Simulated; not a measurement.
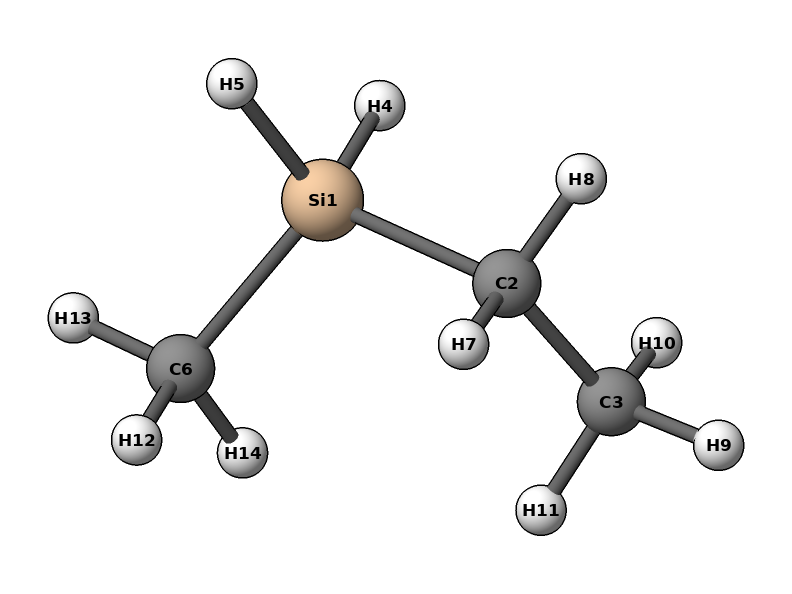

The questions are on Mulliken charges. The computed structure is the end point of a PBE0-D4/def2-TZVP optimisation. Method: RKS PBE0-D4/def2-TZVP.

Q: Which atom carries the highest charge (most positive or least negative)?

A: Si1 (0.23 e).

Q: And the lowest?

A: C6 (−0.51 e).

Give the Mulliken charges atom by atom.

| atom | value (e) |
| --- | --- |
| Si1 | 0.23 |
| C2 | −0.30 |
| C3 | −0.38 |
| H4 | −0.04 |
| H5 | −0.04 |
| C6 | −0.51 |
| H7 | 0.12 |
| H8 | 0.12 |
| H9 | 0.13 |
| H10 | 0.13 |
| H11 | 0.12 |
| H12 | 0.14 |
| H13 | 0.14 |
| H14 | 0.14 |

Mulliken values depend strongly on the basis set and can even reverse the polarity of a bond.

Run time: the PBE0-D4/def2-TZVP run behind this (14 atoms in its input) took 33 s (wall time) on 4 threads of Arm Neoverse V2. The host was shared with other jobs. The program was a development build.
